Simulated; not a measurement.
## Run report: Ga46Ti2O72, geometry relaxation (part 1 of 3)

System: Ga46Ti2O72 (defect cell, 120 atoms in the cell).
Method: DFT, PBEsol, PAW, plane waves.

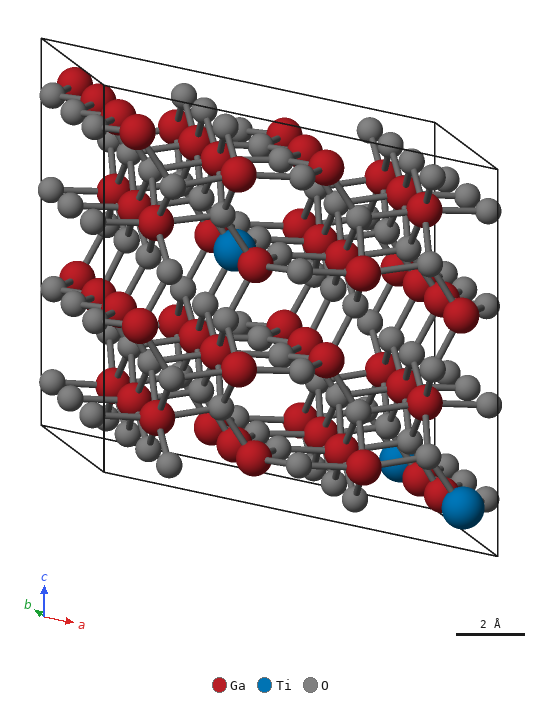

*The structure as given in the input (ball-and-stick view of the cell of the calculation, seen slightly off an axis). An atom can appear more than once, as a periodic image.*

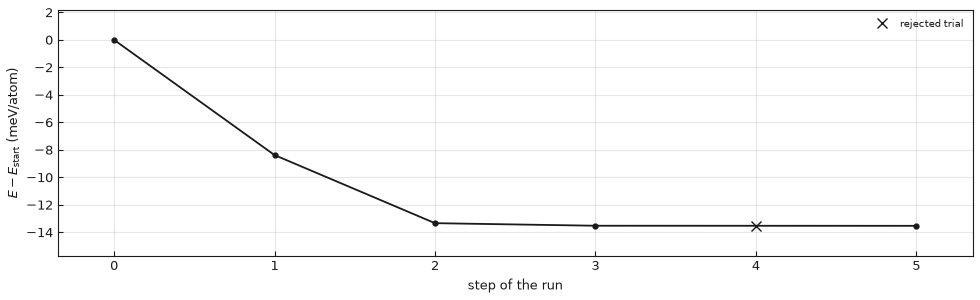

*Progress of the relaxation, step by step (the first geometry is step 0 here and step 1 in the log).*

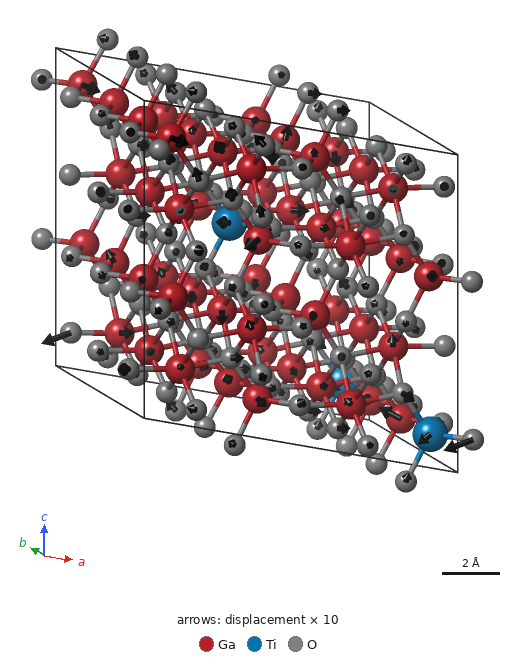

*The starting structure with the displacements as black arrows, magnified 10 times (ball-and-stick view of the cell of the calculation, with bonded neighbours outside it, seen slightly off an axis).*

The largest move is that of O119, 0.11 Å. By element the largest moves are O 0.11 Å, Ga 0.09 Å, Ti 0.06 Å. The cell stays as it was. Distances before and after: Ga10–O119 1.859 → 2.018 Å, Ga13–O80 1.980 → 1.865 Å, Ga28–O96 1.906 → 2.015 Å, Ga26–O94 1.925 → 2.018 Å. Among the angles that change: Ga2–O56–Ga32 118.5° → 124.5°, Ga19–O117–Ga21 113.8° → 108.6°, Ga2–O56–Ga7 118.0° → 113.3°. Over 5 geometry steps the energy falls by 13.5 meV per atom. The largest force component goes from 1.7 to 0.01 eV/Å. The line search rejected the trial step at point 4 (counted from 0) and went back. (Atoms are counted from 1 in the order of the input.)

The input and output of the run follow.

The input:
```yaml
crystal:
  lattice:
    - [12.277475, 0.000000, 0.000875]
    - [0.000000, 9.141769, 0.000000]
    - [-2.757181, 0.000000, 11.289146]
  atoms:
    - { symbol: Ga, position: [0.407665, 0.166642, 0.104329] }
    - { symbol: Ga, position: [0.412083, 0.168162, 0.604487] }
    - { symbol: Ga, position: [0.410719, 0.495902, 0.100623] }
    - { symbol: Ga, position: [0.406712, 0.832558, 0.103093] }
    - { symbol: Ga, position: [0.409049, 0.836861, 0.600364] }
    - { symbol: Ga, position: [0.161411, 0.167554, 0.155270] }
    - { symbol: Ga, position: [0.158045, 0.164325, 0.658939] }
    - { symbol: Ga, position: [0.156563, 0.498119, 0.158574] }
    - { symbol: Ga, position: [0.158560, 0.499519, 0.656952] }
    - { symbol: Ga, position: [0.156869, 0.833795, 0.156378] }
    - { symbol: Ga, position: [0.159603, 0.833011, 0.658488] }
    - { symbol: Ga, position: [0.091267, 0.998451, 0.398251] }
    - { symbol: Ga, position: [0.085005, 0.998456, 0.897644] }
    - { symbol: Ga, position: [0.091268, 0.330884, 0.399606] }
    - { symbol: Ga, position: [0.089735, 0.331350, 0.896610] }
    - { symbol: Ga, position: [0.092816, 0.665129, 0.394684] }
    - { symbol: Ga, position: [0.091818, 0.666112, 0.896876] }
    - { symbol: Ga, position: [0.907052, 0.997176, 0.602512] }
    - { symbol: Ga, position: [0.911422, 0.329981, 0.099918] }
    - { symbol: Ga, position: [0.911504, 0.333700, 0.604948] }
    - { symbol: Ga, position: [0.909823, 0.666200, 0.100668] }
    - { symbol: Ga, position: [0.911303, 0.668189, 0.603327] }
    - { symbol: Ga, position: [0.659384, 0.999359, 0.155706] }
    - { symbol: Ga, position: [0.657785, 0.000581, 0.656443] }
    - { symbol: Ga, position: [0.657319, 0.332858, 0.156391] }
    - { symbol: Ga, position: [0.659605, 0.335930, 0.657040] }
    - { symbol: Ga, position: [0.658392, 0.667099, 0.159393] }
    - { symbol: Ga, position: [0.656823, 0.670567, 0.656051] }
    - { symbol: Ga, position: [0.342120, 0.996717, 0.340571] }
    - { symbol: Ga, position: [0.342049, 0.000938, 0.843849] }
    - { symbol: Ga, position: [0.341651, 0.332203, 0.343639] }
    - { symbol: Ga, position: [0.344350, 0.334595, 0.842605] }
    - { symbol: Ga, position: [0.341098, 0.666197, 0.342657] }
    - { symbol: Ga, position: [0.340202, 0.667004, 0.843475] }
    - { symbol: Ga, position: [0.591296, 0.163362, 0.398291] }
    - { symbol: Ga, position: [0.590905, 0.166169, 0.895333] }
    - { symbol: Ga, position: [0.591607, 0.501870, 0.396647] }
    - { symbol: Ga, position: [0.589785, 0.498098, 0.893774] }
    - { symbol: Ga, position: [0.591318, 0.833873, 0.400798] }
    - { symbol: Ga, position: [0.590660, 0.830397, 0.897480] }
    - { symbol: Ga, position: [0.841598, 0.168873, 0.341948] }
    - { symbol: Ga, position: [0.839998, 0.165062, 0.840533] }
    - { symbol: Ga, position: [0.841189, 0.497973, 0.343547] }
    - { symbol: Ga, position: [0.841669, 0.502071, 0.842402] }
    - { symbol: Ga, position: [0.841451, 0.833631, 0.345573] }
    - { symbol: Ga, position: [0.840375, 0.831073, 0.843444] }
    - { symbol: Ti, position: [0.411479, 0.494657, 0.603000] }
    - { symbol: Ti, position: [0.912108, 0.999142, 0.106058] }
    - { symbol: O, position: [0.336341, 0.168330, 0.445627] }
    - { symbol: O, position: [0.334593, 0.162993, 0.945610] }
    - { symbol: O, position: [0.337124, 0.501626, 0.444840] }
    - { symbol: O, position: [0.334121, 0.499986, 0.946927] }
    - { symbol: O, position: [0.333906, 0.835215, 0.444275] }
    - { symbol: O, position: [0.335352, 0.830191, 0.943953] }
    - { symbol: O, position: [0.324304, 0.168599, 0.217243] }
    - { symbol: O, position: [0.326834, 0.161645, 0.716761] }
    - { symbol: O, position: [0.326331, 0.500684, 0.221157] }
    - { symbol: O, position: [0.327120, 0.501111, 0.717621] }
    - { symbol: O, position: [0.326368, 0.832961, 0.220571] }
    - { symbol: O, position: [0.328074, 0.831084, 0.716238] }
    - { symbol: O, position: [0.004759, 0.167289, 0.371697] }
    - { symbol: O, position: [0.002231, 0.163391, 0.872887] }
    - { symbol: O, position: [0.003351, 0.502310, 0.374841] }
    - { symbol: O, position: [0.002881, 0.501666, 0.870276] }
    - { symbol: O, position: [0.005100, 0.832701, 0.373141] }
    - { symbol: O, position: [0.002377, 0.833597, 0.872664] }
    - { symbol: O, position: [0.165759, 0.999732, 0.054436] }
    - { symbol: O, position: [0.167614, 0.004313, 0.553704] }
    - { symbol: O, position: [0.165622, 0.331717, 0.055772] }
    - { symbol: O, position: [0.166659, 0.336322, 0.553428] }
    - { symbol: O, position: [0.167116, 0.668631, 0.053704] }
    - { symbol: O, position: [0.163893, 0.667254, 0.553915] }
    - { symbol: O, position: [0.835221, 0.001118, 0.447466] }
    - { symbol: O, position: [0.835023, 0.001238, 0.943560] }
    - { symbol: O, position: [0.835398, 0.334612, 0.446020] }
    - { symbol: O, position: [0.834813, 0.333653, 0.943955] }
    - { symbol: O, position: [0.836096, 0.666198, 0.443414] }
    - { symbol: O, position: [0.834385, 0.668529, 0.945621] }
    - { symbol: O, position: [0.172156, 0.001562, 0.279063] }
    - { symbol: O, position: [0.174387, 0.997179, 0.776419] }
    - { symbol: O, position: [0.171703, 0.335723, 0.281368] }
    - { symbol: O, position: [0.173862, 0.337299, 0.777573] }
    - { symbol: O, position: [0.173700, 0.667231, 0.282362] }
    - { symbol: O, position: [0.171483, 0.670191, 0.780836] }
    - { symbol: O, position: [0.823532, 0.999250, 0.219464] }
    - { symbol: O, position: [0.828048, 0.001291, 0.717727] }
    - { symbol: O, position: [0.829536, 0.330484, 0.220016] }
    - { symbol: O, position: [0.826061, 0.333762, 0.716325] }
    - { symbol: O, position: [0.827469, 0.670282, 0.217205] }
    - { symbol: O, position: [0.824810, 0.667825, 0.720493] }
    - { symbol: O, position: [0.496061, 0.003125, 0.125458] }
    - { symbol: O, position: [0.497560, 0.998045, 0.627768] }
    - { symbol: O, position: [0.496154, 0.335329, 0.128229] }
    - { symbol: O, position: [0.498694, 0.333028, 0.629439] }
    - { symbol: O, position: [0.494901, 0.669317, 0.126150] }
    - { symbol: O, position: [0.497614, 0.665137, 0.629723] }
    - { symbol: O, position: [0.502555, 0.001304, 0.370271] }
    - { symbol: O, position: [0.504117, 0.002302, 0.871535] }
    - { symbol: O, position: [0.503036, 0.333611, 0.370142] }
    - { symbol: O, position: [0.502890, 0.331331, 0.876456] }
    - { symbol: O, position: [0.503037, 0.668854, 0.374368] }
    - { symbol: O, position: [0.503953, 0.663724, 0.871686] }
    - { symbol: O, position: [0.664053, 0.165774, 0.054393] }
    - { symbol: O, position: [0.665329, 0.166511, 0.555505] }
    - { symbol: O, position: [0.664265, 0.501375, 0.054443] }
    - { symbol: O, position: [0.662597, 0.501715, 0.557409] }
    - { symbol: O, position: [0.665835, 0.833897, 0.054204] }
    - { symbol: O, position: [0.666044, 0.830660, 0.554757] }
    - { symbol: O, position: [0.672598, 0.163110, 0.281623] }
    - { symbol: O, position: [0.674786, 0.169656, 0.783324] }
    - { symbol: O, position: [0.675287, 0.500109, 0.283150] }
    - { symbol: O, position: [0.671235, 0.501094, 0.779715] }
    - { symbol: O, position: [0.675813, 0.832501, 0.281142] }
    - { symbol: O, position: [0.671941, 0.830608, 0.781199] }
    - { symbol: O, position: [0.997715, 0.168110, 0.126567] }
    - { symbol: O, position: [0.999251, 0.168764, 0.626418] }
    - { symbol: O, position: [0.994365, 0.501714, 0.128555] }
    - { symbol: O, position: [0.993854, 0.496573, 0.627599] }
    - { symbol: O, position: [0.001594, 0.833397, 0.131440] }
    - { symbol: O, position: [0.998005, 0.833031, 0.627707] }
  symmetry: { detect: false }
kpoints:
  mp_grid: { grid: [1, 1, 1], shift: [0.25, 0.25, 0.25] }
hamiltonian:
  xc: pbesol
scf:
  occupations: { method: fermi_dirac, width: 0.01 }
relax:
  f_tol: 0.03
  max_steps: 80
  escape_saddle: false
  adjacent_minimum: "off"
output:
  forces: true
  eigenvalues: true
  populations: true
```

Launched with:
```bash
dft run in.yaml --threads 4 --pin off --max-ram 61750MiB --runs-dir r --events-out ev --progress --plain --backend cuda --devices 0, --max-vram 37GiB
```

Output:
```
Pseudopotentials: kind: paw
Functional definition: PBEsol
  exchange = pbesol_x
  correlation = pbesol_c
Crystal: 120 atoms, lattice volume = 1267.091 Å³
Basis set: ecut = 420 eV, 24771 PW (Γ), exchange–correlation on 180×128×160 points (8 copies of the dense FFT grid, shifted against one another)
Bands: 647, of which v1, the nominal top of the filled ones, is band 527 counted from 1 (526 counted from 0)
Symmetry: 1 space group operations
k-points: 1
Non-local potential: Ga, projectors of the file, l = 0: 2, l = 1: 2, l = 2: 3, l = 3: 1
Non-local potential: Ti, projectors of the file, l = 0: 3, l = 1: 2, l = 2: 3, l = 3: 1
Non-local potential: O, projectors of the file, l = 0: 2, l = 1: 2, l = 2: 1
PAW form: soft (Blöchl's): semilocal exchange-correlation on the pseudo side does not see the compensation charge
PAW frozen core: Ga, regenerated for the run's functional, and the local potential with it (the file was generated under x = pbe(κ = 0.804, μ = 0.2195149727645171), c = pbe(β = 0.06672455060314922))
PAW frozen core: Ti, regenerated for the run's functional, and the local potential with it (the file was generated under x = pbe(κ = 0.804, μ = 0.2195149727645171), c = pbe(β = 0.06672455060314922))
PAW frozen core: O, regenerated for the run's functional, and the local potential with it (the file was generated under x = pbe(κ = 0.804, μ = 0.2195149727645171), c = pbe(β = 0.06672455060314922))
PAW one-centre angular grid: Ga, 590 points (default); XC on 64 Gauss nodes
PAW one-centre angular grid: Ti, 590 points (default); XC on 64 Gauss nodes
PAW one-centre angular grid: O, 110 points (default); XC on 64 Gauss nodes
Initial density: superposition of atomic densities (neutral atoms: chi_scale 0, normalization atom), corrected by the library's trained network
Initial wavefunctions: pseudopotential atomic-orbital guess
Functional: x = pbesol(κ = 0.804, μ = 0.12345679012345678), c = pbesol(β = 0.046)
SCF iter   1: F=—  HF=-217566.394799 eV  |F-HF|=—  |Δ(HF+E_count)|=         —  Δρ=3.18e-2  dr2=2.15e1  ethr=1.77e-3  ⟨swp⟩=6.0  Hψ=2743  notcnv=0
preconditioner: auto → Resta (q_TF=auto, 2.646 Å⁻¹)  ε∞=4.9  [insulator: Δε(μ)=0.137 eV  Ē_g=17.016 eV  σ=0.010 eV  W_gap=1.00  n_scr=386 (ndim 8)  ℏωp=33.6 eV  f_vac=0.013  D(μ)=0.42/eV (n_scr^D=0)  ε∞_Penn≈4.9]
SCF iter   2: F=—  HF=-217569.901219 eV  |F-HF|=—  |Δ(HF+E_count)|=    3.51e0  Δρ=3.81e-2  dr2=3.62e1  ethr=1.77e-3  ⟨swp⟩=2.0  Hψ=1278  notcnv=0  defer=113
SCF iter   3: F=—  HF=-217566.953817 eV  |F-HF|=—  |Δ(HF+E_count)|=    2.95e0  Δρ=1.94e-2  dr2=8.43e0  ethr=1.77e-3  ⟨swp⟩=3.0  Hψ=1816  notcnv=0  defer=115
SCF iter   4: F=—  HF=-217565.900893 eV  |F-HF|=—  |Δ(HF+E_count)|=    1.05e0  Δρ=1.32e-2  dr2=4.06e0  ethr=7.99e-4  ⟨swp⟩=3.0  Hψ=1803  notcnv=0  defer=116
SCF iter   5: F=—  HF=-217566.430836 eV  |F-HF|=—  |Δ(HF+E_count)|=   5.30e-1  Δρ=3.06e-2  dr2=2.43e1  ethr=3.85e-4  ⟨swp⟩=4.0  Hψ=1813  notcnv=0  defer=115  recentre
SCF iter   6: F=—  HF=-217565.822464 eV  |F-HF|=—  |Δ(HF+E_count)|=   6.08e-1  Δρ=2.68e-2  dr2=1.93e1  ethr=3.85e-4  ⟨swp⟩=3.0  Hψ=1288  notcnv=0  defer=110
SCF iter   7: F=—  HF=-217565.173002 eV  |F-HF|=—  |Δ(HF+E_count)|=   6.49e-1  Δρ=3.93e-3  dr2=3.26e-1  ethr=3.85e-4  ⟨swp⟩=6.0  Hψ=1303  notcnv=0  defer=109
SCF iter   8: F=—  HF=-217565.439260 eV  |F-HF|=—  |Δ(HF+E_count)|=   2.66e-1  Δρ=2.54e-2  dr2=1.72e1  ethr=3.10e-5  ⟨swp⟩=3.0  Hψ=1083  notcnv=0  defer=109
SCF iter   9: F=—  HF=-217565.273189 eV  |F-HF|=—  |Δ(HF+E_count)|=   1.66e-1  Δρ=2.35e-2  dr2=1.51e1  ethr=3.10e-5  ⟨swp⟩=3.0  Hψ=1290  notcnv=0  defer=108
SCF iter  10: F=—  HF=-217565.178294 eV  |F-HF|=—  |Δ(HF+E_count)|=   9.49e-2  Δρ=4.27e-3  dr2=4.71e-1  ethr=3.10e-5  ⟨swp⟩=3.0  Hψ=553  notcnv=0  defer=108
SCF iter  11: F=—  HF=-217565.172780 eV  |F-HF|=—  |Δ(HF+E_count)|=   5.51e-3  Δρ=3.09e-3  dr2=2.40e-1  ethr=3.10e-5  ⟨swp⟩=2.0  Hψ=548  notcnv=0  defer=108
SCF iter  12: F=—  HF=-217565.174543 eV  |F-HF|=—  |Δ(HF+E_count)|=   1.76e-3  Δρ=2.98e-3  dr2=2.22e-1  ethr=2.28e-5  ⟨swp⟩=2.0  Hψ=540  notcnv=0  defer=108
SCF iter  13: F=—  HF=-217565.173382 eV  |F-HF|=—  |Δ(HF+E_count)|=   1.16e-3  Δρ=1.19e-3  dr2=3.35e-2  ethr=2.11e-5  ⟨swp⟩=2.0  Hψ=546  notcnv=0  defer=108
SCF iter  14: F=—  HF=-217565.163018 eV  |F-HF|=—  |Δ(HF+E_count)|=   1.04e-2  Δρ=1.52e-4  dr2=4.57e-4  ethr=3.17e-6  ⟨swp⟩=2.0  Hψ=549  notcnv=0  defer=108
SCF iter  15: F=—  HF=-217565.167585 eV  |F-HF|=—  |Δ(HF+E_count)|=   4.57e-3  Δρ=6.49e-4  dr2=1.19e-2  ethr=4.33e-8  ⟨swp⟩=2.0  Hψ=1173  notcnv=0  defer=108
SCF iter  16: F=—  HF=-217565.167521 eV  |F-HF|=—  |Δ(HF+E_count)|=   6.42e-5  Δρ=2.96e-4  dr2=2.26e-3  ethr=4.33e-8  ⟨swp⟩=2.0  Hψ=914  notcnv=0  defer=108
SCF iter  17: F=—  HF=-217565.167497 eV  |F-HF|=—  |Δ(HF+E_count)|=   2.36e-5  Δρ=9.38e-5  dr2=2.18e-4  ethr=4.33e-8  ⟨swp⟩=1.0  Hψ=539  notcnv=0  defer=108
SCF iter  18: F=—  HF=-217565.167498 eV  |F-HF|=—  |Δ(HF+E_count)|=   7.65e-7  Δρ=1.27e-4  dr2=4.37e-4  ethr=2.06e-8  ⟨swp⟩=1.0  Hψ=539  notcnv=0  defer=108
SCF iter  19: F=-217565.167487 eV  HF=-217565.167495 eV  |F-HF|=7.48e-6  |Δ(HF+E_count)|=   3.31e-6  Δρ=1.86e-5  dr2=7.95e-6  ethr=2.13e-9  ⟨swp⟩=9.0  Hψ=2814  notcnv=0
SCF 1 converged in 19 iterations: F = -217565.167487 eV  dr2 = 7.95e-6
```

Run time: the PBEsol relaxation behind this (120 atoms in its input) needed 37 s of wall time on one NVIDIA H100 GPU, with 4 threads of AMD EPYC 7R13. The host was shared, and the program was a development build.
